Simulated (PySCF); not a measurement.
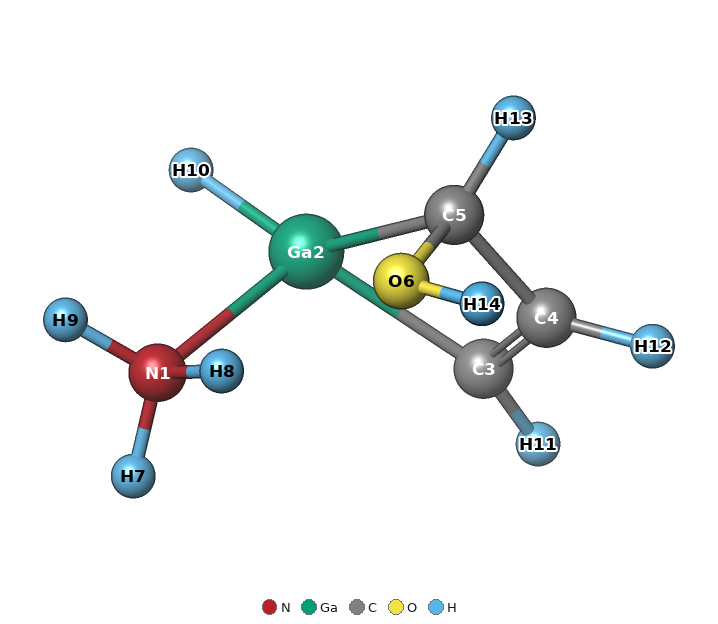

The geometry was computed by an optimisation with GFN2-xTB. No frequency run is at hand to confirm it as a minimum. Level of theory: B3LYP/pcJ-1 (pcSseg-1 on Ga) indirect spin-spin coupling, non-relativistic, gas phase (PySCF 2.14.0). Isotopes: 13C, 1H, 15N, 17O.

Give the spin–spin coupling constants of these pairs, with the number of bonds between them: N1/H7, N1/H9, N1/H8, N1/O6.

```json
{"pair": "N1, H7", "bonds apart": "1", "J (Hz)": "−72.3"}
{"pair": "N1, H9", "bonds apart": "1", "J (Hz)": "−71.5"}
{"pair": "N1, H8", "bonds apart": "1", "J (Hz)": "−70.3"}
{"pair": "N1, O6", "bonds apart": "3", "J (Hz)": "2.2"}
```

The geometry is semi-empirical. Around Ga such bond lengths and angles can be off by a tenth of an ångström or more and by several degrees, and values that hang on the shape move with them.

The PySCF run behind this (14 atoms in its input) needed 1.9 min of wall time on one thread of Arm Neoverse N1, with a peak memory of 1 GiB. The host was shared, so the time is rough.
